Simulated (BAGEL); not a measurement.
# CuH2S2 (Cu(SH)2): UHF/def2-SVP (density fitting with qzvpp-jkfit)

What is the vertical ionisation energy of CuH2S2 (Cu(SH)2) at UHF/def2-SVP (density fitting with qzvpp-jkfit)? 

The calculation is run with BAGEL 1.2.2.

6 further runs of the same task are left out: 5 that didn't finish, 1 set aside as unsound or not needed.

## 1. The molecule

CuH2S2: 5 atoms, total charge 0, spin state doublet. SMILES: `[SH][Cu][SH]`. The shape comes from GFN2-xTB, which is rough for such elements, and wasn't checked as a minimum. This is one conformer, not always the lowest.

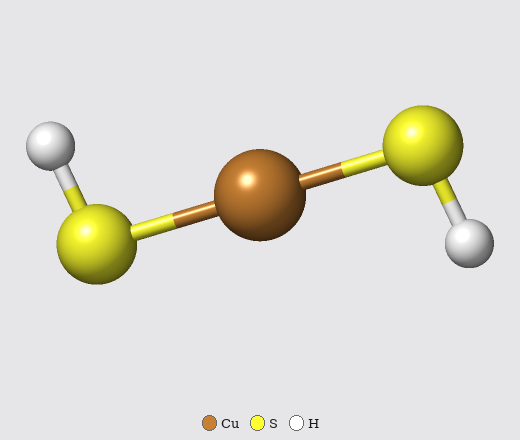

The structure, seen from a chosen angle (copper orange, sulfur yellow, hydrogen white).

## 2. The energy at UHF/def2-SVP (density fitting with qzvpp-jkfit)

Contents of calc.json:

```json
{ "bagel": [

{
  "title": "molecule",
  "basis": "svp",
  "df_basis": "qzvpp-jkfit",
  "angstrom": "true",
  "geometry": [
    { "atom": "Cu", "xyz": [    0.002730,   -0.001310,    0.000490 ] },
    { "atom": "S", "xyz": [   -0.039620,    0.032140,    2.155150 ] },
    { "atom": "H", "xyz": [    1.176740,    0.516730,    2.354720 ] },
    { "atom": "S", "xyz": [    0.039990,   -0.034020,   -2.155650 ] },
    { "atom": "H", "xyz": [   -1.179840,   -0.513540,   -2.354710 ] }
  ]
},
{
  "title": "uhf",
  "nopen": 1
},
{
  "title": "print",
  "file": "orbitals.molden",
  "orbitals": "true"
}

]}
```

On the command line:

```sh
BAGEL_NUM_THREADS=1 BAGEL calc.json > calc.out
```

Standard output:

```text
* using 1 threads per process

  ===============================================================
  ===============================================================

  *** Geometry ***

  { "atom" : "Cu", "xyz" : [      0.005159,     -0.002476,      0.000926 ] },
  { "atom" : "S", "xyz" : [     -0.074871,      0.060736,      4.072643 ] },
  { "atom" : "H", "xyz" : [      2.223716,      0.976478,      4.449776 ] },
  { "atom" : "S", "xyz" : [      0.075570,     -0.064288,     -4.073588 ] },
  { "atom" : "H", "xyz" : [     -2.229574,     -0.970450,     -4.449757 ] },

  Number of auxiliary basis functions:      556

  Since a DF basis is specified, we compute 2- and 3-index integrals:
    o Being stored without compression. Storage requirement is 0.026 GB

  Number of basis functions:       77
  Number of electrons      :       63

    * METHOD: MOLECULE                             0.24

  *** Open-shell HF ***

  === Nuclear Repulsion ===
   287.1189648443

      * DIIS with orbital gradients will be used.

  === UHF iteration (svp) ===
      0      -2434.16260782          0.05741954           0.16
      1      -2432.25786660          0.14899317           0.16
      2      -2432.66892067          0.10111541           0.16
      3      -2434.62010815          0.02282665           0.16
      4      -2434.69494864          0.00744219           0.16
      5      -2434.71065269          0.00459255           0.16
      6      -2434.72117473          0.00332628           0.16
      7      -2434.73079716          0.00097511           0.16
      8      -2434.73061719          0.00106452           0.16
      9      -2434.73116395          0.00024361           0.16
     10      -2434.73118928          0.00003617           0.16
     11      -2434.73119546          0.00002408           0.16
     12      -2434.73119721          0.00000772           0.16
     13      -2434.73119789          0.00000756           0.16
     14      -2434.73119825          0.00000689           0.16
     15      -2434.73119839          0.00000651           0.16
     16      -2434.73119882          0.00000419           0.16
     17      -2434.73119929          0.00000199           0.16
     18      -2434.73119958          0.00000072           0.16
     19      -2434.73119963          0.00000014           0.16
     20      -2434.73119963          0.00000006           0.16
     21      -2434.73119963          0.00000003           0.15
     22      -2434.73119963          0.00000001           0.15
     23      -2434.73119963          0.00000000           0.16
    * SCF iteration converged.

    * S^2 (UHF) is 0.7536

    * Permanent dipole moment:
           (   -0.003250,    -0.000910,    -0.002950) a.u.

    * METHOD: UHF                                  3.96

    * METHOD: PRINT                                0.01

  ===============================================================
```

Run time: 4.5 s. Hardware: 1 thread of Arm Neoverse V2, shared host; peak memory 0.13 GiB.

## 3. The singlet cation, same level

calc.json: that of step 2 with these lines changed.

```diff
@@ -16,4 +16,4 @@
 {
-  "title": "uhf",
-  "nopen": 1
+  "title": "hf",
+  "charge": 1
 },
```

On the command line:

```sh
BAGEL_NUM_THREADS=1 BAGEL calc.json > calc.out
```

Standard output:

```text
* using 1 threads per process

  ===============================================================
  ===============================================================

  *** Geometry ***

  { "atom" : "Cu", "xyz" : [      0.005159,     -0.002476,      0.000926 ] },
  { "atom" : "S", "xyz" : [     -0.074871,      0.060736,      4.072643 ] },
  { "atom" : "H", "xyz" : [      2.223716,      0.976478,      4.449776 ] },
  { "atom" : "S", "xyz" : [      0.075570,     -0.064288,     -4.073588 ] },
  { "atom" : "H", "xyz" : [     -2.229574,     -0.970450,     -4.449757 ] },

  Number of auxiliary basis functions:      556

  Since a DF basis is specified, we compute 2- and 3-index integrals:
    o Being stored without compression. Storage requirement is 0.026 GB

  Number of basis functions:       77
  Number of electrons      :       63

    * METHOD: MOLECULE                             0.24

  *** RHF ***

  === Nuclear Repulsion ===
   287.1189648443

      * DIIS with orbital gradients will be used.

  === RHF iteration (svp) ===
      0      -2433.76761743          0.02946970           0.08
      1      -2431.00113683          0.08882771           0.08
      2      -2434.29129912          0.00281090           0.08
      3      -2434.29842815          0.00103548           0.08
      4      -2434.29938315          0.00052777           0.08
      5      -2434.29954628          0.00042611           0.08
      6      -2434.29970590          0.00014433           0.08
      7      -2434.29974519          0.00007412           0.08
      8      -2434.29974855          0.00006888           0.08
      9      -2434.29976007          0.00001514           0.08
     10      -2434.29976071          0.00000371           0.08
     11      -2434.29976073          0.00000235           0.08
     12      -2434.29976074          0.00000206           0.08
     13      -2434.29976074          0.00000056           0.08
     14      -2434.29976074          0.00000041           0.08
     15      -2434.29976074          0.00000028           0.08
     16      -2434.29976074          0.00000022           0.08
     17      -2434.29976074          0.00000011           0.08
     18      -2434.29976074          0.00000006           0.08
     19      -2434.29976074          0.00000004           0.08
     20      -2434.29976074          0.00000003           0.08
     21      -2434.29976074          0.00000001           0.08
     22      -2434.29976074          0.00000001           0.08
    * SCF iteration converged.

    * Permanent dipole moment:
           (    0.000224,    -0.000724,     0.001010) a.u.

    * METHOD: HF                                   1.96

    * METHOD: PRINT                                0.01

  ===============================================================
```

It took 2.4 s on 1 thread of Arm Neoverse V2, shared host; peak memory 0.13 GiB.

## 4. Summary of results

At UHF/def2-SVP (density fitting with qzvpp-jkfit):

| quantity | value |
| --- | --- |
| doublet CuH2S2: total energy | -2434.73120 Eh |
| doublet CuH2S2: dipole moment | 0.01 D |
| doublet CuH2S2: ⟨S²⟩ | 0.754 |
| singlet cation: total energy | -2434.29976 Eh |
| singlet cation: HOMO energy | -14.22 eV |
| singlet cation: LUMO energy | -9.50 eV |
| singlet cation: HOMO–LUMO gap | 4.72 eV |
| vertical ionisation energy (to the singlet cation) | 11.740 eV |

What this shows: The vertical ionisation energy comes to 11.74 eV (271 kcal/mol). Only the singlet of the ionised species was computed; a triplet could lie lower.
